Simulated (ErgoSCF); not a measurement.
# PH2 (SMILES [PH2]): levels of theory compared

Wanted: a comparison of 6 runs (UHF/STO-3G, UHF/3-21G, UHF/def2-SVP, UPBE0/STO-3G, UCAM-B3LYP/6-31G*, UPBE/6-31G**) of PH2. 

Program for the calculation: ErgoSCF 3.8.

## Step 1: The molecule

PH2: 3 atoms, total charge 0, spin state doublet. As SMILES, `[PH2]`. The shape is that of a GFN2-xTB optimisation.

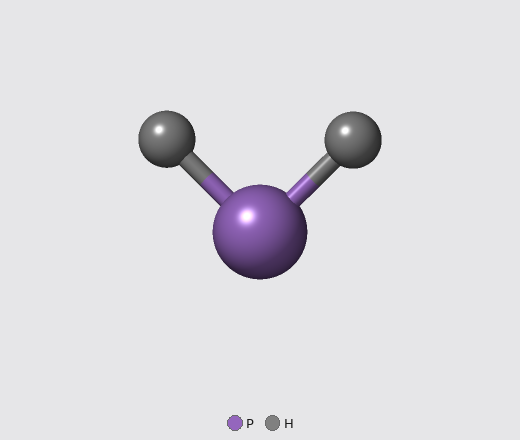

Viewed from a chosen angle; phosphorus purple, hydrogen grey.

## Step 2: A single-point energy at UHF/STO-3G (run 1)

ergo.in reads:

```
# H2P
set_nthreads(1)
spin_polarization = 1
tmpdir = "."
scf.use_diagonalization = 1
scf.output_mulliken_pop = 1
scf.max_number_of_iterations = 120
basis = "STO-3G"
molecule_inline
P      0.97220740    -0.57211458     0.47749600
H      0.21072336     1.94142903     0.32582658
H     -1.18293076    -1.36933334    -0.80332258
EOF
run "HF"
```

The basis set STO-3G is read from a file made from the Basis Set Exchange's data (not shown).

The run is started by

```sh
$ ergo ergo.in
```

What it wrote:

```text
[...]
INSC SCF_general constructor, number of basis functions: 11
[...]
INSC Energy   1 =       -305.27826522674
[...]
INDE E_LUMO =          0.25087738085
[...]
INSC Energy  10 =       -338.02939269415  ( diff     -0.000000000037573 )
[...]
RESC CONVERGED after  10 iterations.
RESC FINAL ENERGY:       -338.02939269415
RESC FINAL <S2> =          0.75671873896
[...]
INSC SCF: dipole_moment_x [atomic units] =      -0.14027842
INSC SCF: dipole_moment_y [atomic units] =       0.08254452
INSC SCF: dipole_moment_z [atomic units] =      -0.06889767
[...]
```

Wall time 0.52 s (1 thread of Intel Xeon 6975P-C (Granite Rapids), shared host); peak memory 0.26 GiB.

## Step 3: The energy at UHF/3-21G (run 2)

ergo.in reads:

```
set_nthreads(1)
molecule_inline Angstrom
P      0.514470    -0.302750     0.252680
H      0.111510     1.027360     0.172420
H     -0.625980    -0.724620    -0.425100
EOF
spin_polarization = 1
basis = "3-21G"
scf.use_diagonalization = 1
tmpdir = "."
scf.output_mulliken_pop = 1
scf.max_number_of_iterations = 120
run "HF"
```

The basis set 3-21G is read from a file made from the Basis Set Exchange's data (not shown).

The run is started by

```sh
$ ergo ergo.in
```

What it wrote:

```text
[...]
INSC SCF_general constructor, number of basis functions: 17
[...]
INSC Energy   1 =       -230.71973919017
[...]
INDE E_LUMO =          0.03501616735
[...]
INSC Energy  12 =       -340.11802731477  ( diff     -0.000000000020464 )
[...]
RESC CONVERGED after  12 iterations.
RESC FINAL ENERGY:       -340.11802731477
RESC FINAL <S2> =          0.75702721134
[...]
INSC SCF: dipole_moment_x [atomic units] =      -0.36159358
INSC SCF: dipole_moment_y [atomic units] =       0.21277767
INSC SCF: dipole_moment_z [atomic units] =      -0.17759606
[...]
```

It took 0.56 s on 1 thread of Intel Xeon 6975P-C (Granite Rapids), shared host; peak memory 0.26 GiB.

Run 3 isn't shown in full; the table further down has it.

## Step 4: A single-point energy at UPBE0/STO-3G (run 4)

run.inp reads:

```
# H2P
set_nthreads(1)
scf.max_number_of_iterations = 120
scf.use_diagonalization = 1
XC.sparse_mode = 0
charge = 0
tmpdir = "."
basis = "STO-3G"
scf.output_mulliken_pop = 1
XC.radint = 1e-11
spin_polarization = 1
XC.angint = 41
molecule_inline Angstrom
P      0.514470    -0.302750     0.252680
H      0.111510     1.027360     0.172420
H     -0.625980    -0.724620    -0.425100
EOF
run "PBE0"
```

The basis set STO-3G is read from a file made from the Basis Set Exchange's data (not shown).

The run is started by

```sh
$ ergo < run.inp
```

What it wrote:

```text
[...]
INDF Weighted mixed functional:
[...]
INSC Energy   1 =       -306.89484107669
[...]
INDE E_LUMO =          0.05195822493
[...]
INSC Energy   9 =       -338.49055085746  ( diff     -0.000000000012960 )
[...]
RESC CONVERGED after   9 iterations.
RESC FINAL ENERGY:       -338.49055085746
RESC FINAL <S2> =          0.75206922465
[...]
INSC SCF: dipole_moment_x [atomic units] =      -0.17683182
INSC SCF: dipole_moment_y [atomic units] =       0.10405453
INSC SCF: dipole_moment_z [atomic units] =      -0.08685082
[...]
```

Run time: 0.95 s. Hardware: 1 thread of Intel Xeon 6975P-C (Granite Rapids), shared host; peak memory 0.26 GiB.

Run 5 isn't shown in full; the table further down has it.

## Step 5: The energy at UPBE/6-31G(d,p) (spherical functions) (run 6)

geom.xyz reads:

```xyz
3

P      0.514470    -0.302750     0.252680
H      0.111510     1.027360     0.172420
H     -0.625980    -0.724620    -0.425100
```

input.ego reads:

```
set_nthreads(1)
molecule "geom.xyz"
scf.output_mulliken_pop = 1
basis = "6-31G**"
XC.radint = 1e-11
XC.sparse_mode = 0
XC.angint = 41
scf.use_diagonalization = 1
tmpdir = "."
spin_polarization = 1
scf.max_number_of_iterations = 120
run "PBE"
```

The basis set 6-31G** is read from a file made from the Basis Set Exchange's data (not shown).

The run is started by

```sh
$ ergo input.ego
```

What it wrote:

```text
[...]
INDF Weighted mixed functional:
[...]
INSC Energy   1 =       -159.74173127980
[...]
INDE E_LUMO =         -0.14881582777
[...]
INSC Energy  12 =       -342.31424840193  ( diff     -0.000000000005343 )
[...]
RESC CONVERGED after  12 iterations.
RESC FINAL ENERGY:       -342.31424840193
RESC FINAL <S2> =          0.75342313694
[...]
INSC SCF: dipole_moment_x [atomic units] =      -0.32205962
INSC SCF: dipole_moment_y [atomic units] =       0.18951323
INSC SCF: dipole_moment_z [atomic units] =      -0.15817912
[...]
```

Wall time 2.2 s (1 thread of Intel Xeon 6975P-C (Granite Rapids), shared host); peak memory 0.26 GiB.

## Step 6: Overview of the runs

```tsv
run	level	integration grid	radint	energy (Eh)	dipole moment (D)	⟨S²⟩	wall time
1	UHF/STO-3G	–	–	-338.029393	0.45	0.757	0.52 s
2	UHF/3-21G	–	–	-340.118027	1.16	0.757	0.56 s
3	UHF/def2-SVP	–	–	-341.763010	0.83	0.763	1.4 s
4	UPBE0/STO-3G	Turbo	1e-11	-338.490551	0.57	0.752	0.95 s
5	UCAM-B3LYP/6-31G* (spherical functions)	Turbo	1e-11	-342.482918	0.98	0.754	3.6 s
6	UPBE/6-31G** (spherical functions)	Turbo	1e-11	-342.314248	1.03	0.753	2.2 s
```

## Step 7: Outcome

```
            quantity          value
 run 6: total energy  -342.31425 Eh
run 6: dipole moment         1.03 D
         run 6: ⟨S²⟩          0.753
```

**Reading.** The dipole moment (its size) runs from 0.45 D (UHF/STO-3G) to 1.16 D (UHF/3-21G). Totals of different functionals can't be ranked against each other. In runs 1, 4 the basis is minimal, so the values are rough. All runs together took 9.2 s, the longest 3.6 s.
